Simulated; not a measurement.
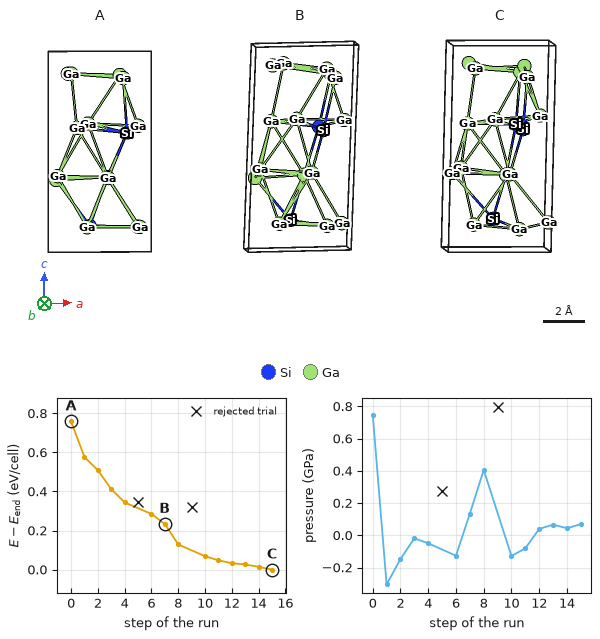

Frames of a relaxation of solid Ga₇Si (a generated structure, set up in P1) (coarse preliminary run), marked on the history of the run. Style: ball-and-stick. Shown: the cell of the calculation, along the b axis.

Case: elements placed on the hcp lattice with unlike neighbours, relaxed further on a centred mesh.

The calculation used DFT PBE, scalar-relativistic, plane waves, PAW. (plane-wave cutoff 420 eV; k-point mesh 4 × 4 × 2; occupations gaussian; smearing width 0.1 eV; no spin polarisation; cell and atoms relaxed; force threshold 0.04 eV/Å; at most 25 steps)

Describe the path.

The run was cut off at its time limit before the relaxation converged, so the last structure is only a point on the way. Over 13 accepted moves (15 points after the start) the energy falls by 0.758 eV per cell of the calculation. Largest force component: 0.33 eV/Å at the start, 0.042 eV/Å at the end. The pressure goes from 0.75 to 0.07 GPa. The line search rejected the trial steps at points 5, 9 of the run. A Ga atom moves most relative to the cell: 0.77 Å roughly along [−3 −2 −1]. Largest moves by element: Ga 0.77 Å, Si 0.57 Å. The drawn cell changes as follows: a 5.897 → 6.101 Å (+3.5 %), b 5.869 → 6.072 Å (+3.4 %), c 9.912 → 10.205 Å (+3.0 %), α 91.0° → 86.2°, β 89.3° → 89.6°, γ 120.6° → 127.1°; the volume changes by +1.8 %. Among the contacts that change: Ga–Ga 3.030 → 4.098 Å, Ga–Si 2.996 → 3.942 Å, Ga–Si 2.932 → 3.835 Å, Ga–Ga 2.975 → 3.834 Å. Bond angles that change, for instance: Ga–Ga–Ga 124.1° → 171.5°, Si–Ga–Ga 91.2° → 135.5°, Ga–Si–Ga 124.6° → 167.7°. The space group stays P1 (No. 1). From step 0 to 7: Ga atoms move most (0.46 Å), volume +1.6 %, energy −0.524 eV per cell of the calculation. From step 7 to 15: a Ga atom moves most (0.65 Å), volume +0.2 %, energy −0.234 eV per cell of the calculation.

```csv
step,"E − E(0), meV/atom","largest force component, eV/Å","pressure, GPa","volume, Å³/atom",note
0,0.00,0.3320,0.75,18.445,
1,-11.40,0.1374,-0.31,18.896,
2,-15.60,0.1186,-0.15,18.905,
3,-21.64,0.1663,-0.02,18.977,
4,-25.89,0.1045,-0.05,18.936,
5,-25.75,0.1444,0.28,18.762,rejected
6,-29.60,0.0648,-0.13,18.872,
7,-32.78,0.0888,0.13,18.745,
8,-39.34,0.1349,0.41,18.641,
9,-27.34,0.4676,0.80,18.668,rejected
10,-43.10,0.0667,-0.13,18.824,
11,-44.41,0.0410,-0.08,18.807,
12,-45.35,0.0405,0.04,18.785,
13,-45.73,0.1279,0.07,18.792,
14,-46.50,0.0308,0.04,18.784,
15,-47.40,0.0419,0.07,18.775,
```

Cost: the PBE cell relaxation behind this (16 atoms in its input) was stopped at its time limit after 2.9 min of wall time on 4 threads of Intel Xeon 6975P-C (Granite Rapids), with a peak memory of 1.3 GiB. The command was `dft run input.yaml --threads 4 --pin off --max-ram 9216MiB --backend cpu --events-out ev --progress --plain --runs-dir out`. The host was shared, and the program was a development build.
